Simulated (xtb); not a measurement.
# Energy and gradient calculation, with input and output: CH4FNSSi

The run: energy and gradient calculation of CH4FNSSi, SMILES N[Si]1(F)CS1. Method and program: GFN2-xTB (xtb 6.7.1).

The geometry was optimised with GFN2-xTB.

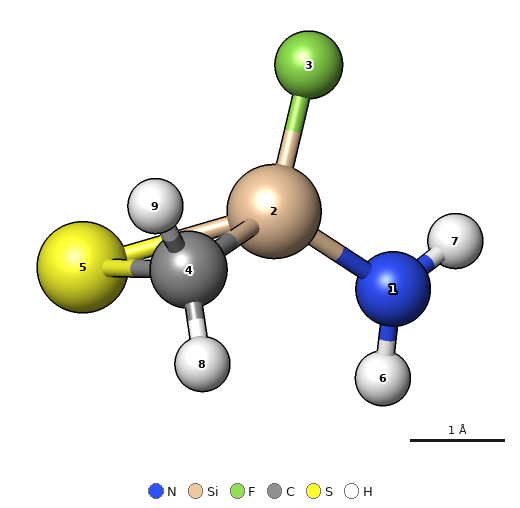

The input geometry (ball-and-stick view, seen at a tilt; atoms are numbered from 1 in the order of the input). Bond lengths as drawn: C–H 1.08 Å, C–S 1.89 Å, C–Si 1.86 Å, F–Si 1.61 Å, H–N 1.00 to 1.01 Å, N–Si 1.70 Å and S–Si 2.12 Å.

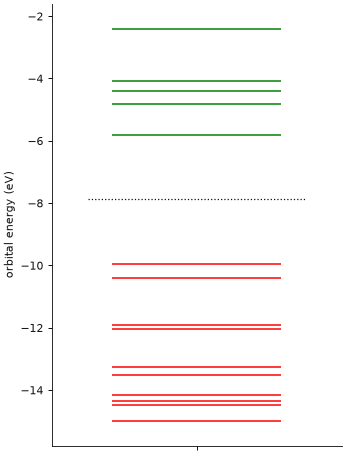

Orbital energies near the frontier; the dotted line parts filled from empty levels, and levels within 0.02 eV of each other stand side by side. Highest filled −9.96 eV, lowest empty −5.81 eV, 4.15 eV apart.

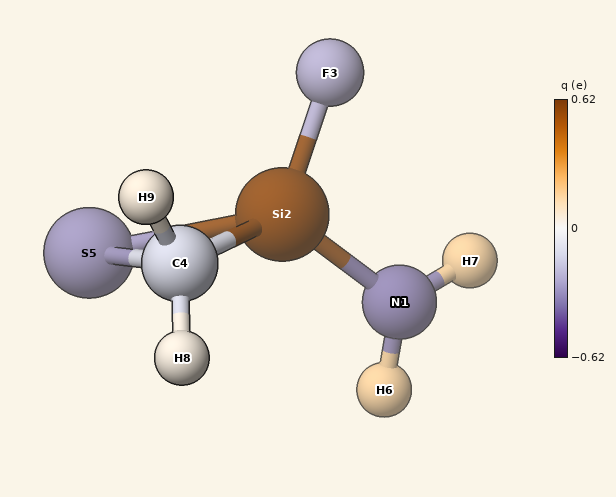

Mulliken charges, as the colour of each atom (ball-and-stick view, seen at a tilt; atoms are numbered from 1 in the order of the input). By element: N −0.37, Si +0.59, F −0.25, C −0.11, S −0.31 and H +0.04 to +0.18 e.

The input that produced these results follows, with the program's output.

The input (coord):
```
$coord
      0.686201129826      1.029528461874      2.955879368522  n
      0.670690257795     -0.714581036766      0.256813780337  si
      3.394174886963     -2.041161217349      0.097281211170  f
     -0.913370776446      0.223348620396     -2.728847671909  c
     -2.533106060468     -2.600896205737     -1.244248592785  s
     -0.929660215640      1.648731241678      3.735945084684  h
      2.059081490189      0.770348744430      4.243198599139  h
     -2.151897278526      1.842276991363     -2.800281209146  h
     -0.114874561390     -0.245091809186     -4.548054886742  h
$end
```

File .CHRG:
```
0
```

File .UHF:
```
0
```

Run as:
```bash
xtb coord --grad --gfn 2 --json -P 1 | tee xtb.out
```

Log:
```
* xtb version 6.7.1
   ID    Z sym.   atoms
    1    7 n      1
    2   14 si     2
    3    9 f      3
    4    6 c      4
    5   16 s      5
    6    1 h      6-9

           -------------------------------------------------
          |                Calculation Setup                |
           -------------------------------------------------

          program call               : xtb coord --grad --gfn 2 --json -P 1
          coordinate file            : coord
          omp threads                :                     1

           -------------------------------------------------
          |                 G F N 2 - x T B                 |
           -------------------------------------------------

      * Hamiltonian:
        H0-scaling (s, p, d)           1.850000    2.230000    2.230000
        zeta-weighting                 0.500000
      * Dispersion:
        s8                             2.700000
        a1                             0.520000
        a2                             5.000000
        s9                             5.000000
      * Repulsion:
        kExp                           1.500000    1.000000
        rExp                           1.000000
      * Coulomb:
        alpha                          2.000000
        third order                    shell-resolved
        anisotropic                    true
        a3                             3.000000
        a5                             4.000000
        cn-shift                       1.200000
        cn-exp                         4.000000
        max-rad                        5.000000

          ...................................................
          :                      SETUP                      :
          :.................................................:
          :  # basis functions                  36          :
          :  # atomic orbitals                  34          :
          :  # shells                           16          :
          :  # electrons                        30          :
          :  max. iterations                   250          :
          :  Hamiltonian                  GFN2-xTB          :
          :  restarted?                      false          :
          :  GBSA solvation                  false          :
          :  PC potential                    false          :
          :  electronic temp.          300.0000000     K    :
          :  accuracy                    1.0000000          :
          :  -> integral cutoff          0.2500000E+02      :
          :  -> integral neglect         0.1000000E-07      :
          :  -> SCF convergence          0.1000000E-05 Eh   :
          :  -> wf. convergence          0.1000000E-03 e    :
          :  Broyden damping             0.4000000          :
          :  net charge                          0          :
          :  unpaired electrons                  0          :
          ...................................................

 iter      E             dE          RMSdq      gap      omega  full diag
   1    -16.8995935 -0.168996E+02  0.696E+00    3.94       0.0  T
   2    -16.9740830 -0.744895E-01  0.303E+00    4.27       1.0  T
   3    -16.9791386 -0.505559E-02  0.197E+00    4.28       1.0  T
   4    -16.9864453 -0.730668E-02  0.117E+00    4.08       1.0  T
   5    -16.9911560 -0.471067E-02  0.464E-01    4.15       1.0  T
   6    -16.9912336 -0.776086E-04  0.162E-01    4.14       1.0  T
   7    -16.9912334  0.228841E-06  0.804E-02    4.14       1.0  T
   8    -16.9912402 -0.688671E-05  0.357E-02    4.15       1.0  T
   9    -16.9912400  0.195539E-06  0.198E-02    4.14       1.7  T
  10    -16.9912403 -0.248521E-06  0.123E-02    4.15       2.7  T
  11    -16.9912409 -0.627407E-06  0.212E-03    4.14      15.7  T
  12    -16.9912409 -0.180784E-07  0.751E-04    4.14      44.4  T
  13    -16.9912409 -0.558799E-09  0.222E-04    4.14     149.9  T

   *** convergence criteria satisfied after 13 iterations ***

         #    Occupation            Energy/Eh            Energy/eV
      -------------------------------------------------------------
         1        2.0000           -0.8693318             -23.6557
       ...           ...                  ...                  ...
         9        2.0000           -0.5201132             -14.1530
        10        2.0000           -0.4967024             -13.5160
        11        2.0000           -0.4875188             -13.2661
        12        2.0000           -0.4421678             -12.0320
        13        2.0000           -0.4382078             -11.9242
        14        2.0000           -0.3818242             -10.3900
        15        2.0000           -0.3659269              -9.9574 (HOMO)
        16                         -0.2136200              -5.8129 (LUMO)
        17                         -0.1768173              -4.8114
        18                         -0.1622345              -4.4146
        19                         -0.1500153              -4.0821
        20                         -0.0881673              -2.3992
       ...                                ...                  ...
        34                          0.9585521              26.0835
      -------------------------------------------------------------
                  HL-Gap            0.1523069 Eh            4.1445 eV
             Fermi-level           -0.2897735 Eh           -7.8851 eV

 SCC (total)                   0 d,  0 h,  0 min,  0.005 sec
 SCC setup                      ...        0 min,  0.000 sec (  1.343%)
 Dispersion                     ...        0 min,  0.000 sec (  0.687%)
 classical contributions        ...        0 min,  0.000 sec (  0.224%)
 integral evaluation            ...        0 min,  0.001 sec ( 17.155%)
 iterations                     ...        0 min,  0.002 sec ( 51.533%)
 molecular gradient             ...        0 min,  0.001 sec ( 27.907%)
 printout                       ...        0 min,  0.000 sec (  1.012%)

         :::::::::::::::::::::::::::::::::::::::::::::::::::::
         ::                     SUMMARY                     ::
         :::::::::::::::::::::::::::::::::::::::::::::::::::::
         :: total energy             -16.854330493008 Eh    ::
         :: gradient norm              0.000485391793 Eh/a0 ::
         :: HOMO-LUMO gap              4.144481903554 eV    ::
         ::.................................................::
         :: SCC energy               -16.991236199836 Eh    ::
         :: -> isotropic ES            0.043709702830 Eh    ::
         :: -> anisotropic ES          0.001018763493 Eh    ::
         :: -> anisotropic XC          0.005692245626 Eh    ::
         :: -> dispersion             -0.005794657555 Eh    ::
         :: repulsion energy           0.136905706829 Eh    ::
         :: add. restraining           0.000000000000 Eh    ::
         :: total charge              -0.000000000000 e     ::
         :::::::::::::::::::::::::::::::::::::::::::::::::::::

           -------------------------------------------------
          |                Property Printout                |
           -------------------------------------------------

    * Orbital Energies and Occupations

         #    Occupation            Energy/Eh            Energy/eV
      -------------------------------------------------------------
         1        2.0000           -0.8693318             -23.6557
       ...           ...                  ...                  ...
         3        2.0000           -0.6688307             -18.1998
         4        2.0000           -0.6099700             -16.5981
         5        2.0000           -0.5787398             -15.7483
         6        2.0000           -0.5510026             -14.9935
         7        2.0000           -0.5327657             -14.4973
         8        2.0000           -0.5279281             -14.3657
         9        2.0000           -0.5201132             -14.1530
        10        2.0000           -0.4967024             -13.5160
        11        2.0000           -0.4875188             -13.2661
        12        2.0000           -0.4421678             -12.0320
        13        2.0000           -0.4382078             -11.9242
        14        2.0000           -0.3818242             -10.3900
        15        2.0000           -0.3659269              -9.9574 (HOMO)
        16                         -0.2136200              -5.8129 (LUMO)
        17                         -0.1768173              -4.8114
        18                         -0.1622345              -4.4146
        19                         -0.1500153              -4.0821
        20                         -0.0881673              -2.3992
        21                         -0.0209409              -0.5698
        22                          0.0133941               0.3645
        23                          0.0185093               0.5037
        24                          0.0387965               1.0557
        25                          0.0570161               1.5515
        26                          0.0845057               2.2995
       ...                                ...                  ...
        34                          0.9585521              26.0835
      -------------------------------------------------------------
                  HL-Gap            0.1523069 Eh            4.1445 eV
             Fermi-level           -0.2897735 Eh           -7.8851 eV

     #   Z          covCN         q      C6AA      α(0)
     1   7 n        2.542    -0.370    29.585     8.078
     2  14 si       3.284     0.587   120.185    22.380
     3   9 f        0.705    -0.249    11.763     4.050
     4   6 c        3.690    -0.109    22.785     6.831
     5  16 s        1.836    -0.311   154.546    20.924
     6   1 h        0.861     0.179     1.217     1.728
     7   1 h        0.861     0.181     1.210     1.723
     8   1 h        0.926     0.043     2.408     2.427
     9   1 h        0.926     0.049     2.334     2.389

 Mol. C6AA /au·bohr⁶  :       1749.589243
 Mol. C8AA /au·bohr⁸  :      67896.466261
 Mol. α(0) /au        :         70.529291

Wiberg/Mayer (AO) data.
largest (>0.10) Wiberg bond orders for each atom

 ---------------------------------------------------------------------------
     #   Z sym  total        # sym  WBO       # sym  WBO       # sym  WBO
 ---------------------------------------------------------------------------
     1   7 n    3.256 --     2 si   1.166     6 h    0.960     7 h    0.955
     2  14 si   4.115 --     1 n    1.166     3 f    1.073     5 s    0.992
                             4 c    0.871
     3   9 f    1.214 --     2 si   1.073
     4   6 c    3.933 --     5 s    0.991     8 h    0.989     9 h    0.985
                             2 si   0.871
     5  16 s    2.126 --     2 si   0.992     4 c    0.991
     6   1 h    0.968 --     1 n    0.960
     7   1 h    0.967 --     1 n    0.955
     8   1 h    0.998 --     4 c    0.989
     9   1 h    0.998 --     4 c    0.985
 ---------------------------------------------------------------------------

Topologies differ in total number of bonds
Writing topology from bond orders to xtbtopo.mol

molecular dipole:
                 x           y           z       tot (Debye)
 q only:        0.289       0.994       0.811
   full:        0.419       1.157       0.884       3.851
molecular quadrupole (traceless):
                xx          xy          yy          xz          yz          zz
 q only:       -3.802      -1.504      -1.931      -1.114      -0.894       5.733
  q+dip:       -5.552      -4.035      -3.539      -1.377      -0.866       9.091
   full:       -5.538      -3.590      -3.495      -1.280      -1.501       9.033

           -------------------------------------------------
          | TOTAL ENERGY              -16.854330493008 Eh   |
          | GRADIENT NORM               0.000485391793 Eh/α |
          | HOMO-LUMO GAP               4.144481903554 eV   |
           -------------------------------------------------

------------------------------------------------------------------------
------------------------------------------------------------------------
 total:
 *  cpu-time:     0 d,  0 h,  0 min,  0.011 sec
 * ratio c/w:     1.000 speedup
 SCF:
 *  cpu-time:     0 d,  0 h,  0 min,  0.005 sec
 * ratio c/w:     1.000 speedup
```

Key numbers:

- outcome: converged
- electrons treated: 30
- total energy: −16.854330 hartree
- dispersion energy: −0.005795 hartree
- basis functions: 36
- largest force: 0.016 eV/Å
- HOMO: −9.96 eV
- LUMO: −5.81 eV
- dipole moment: 3.85 D
- hardware: 1 thread of Intel Xeon (Granite Rapids), 192 GiB of memory available, shared host
- peak memory: 0.07 GiB
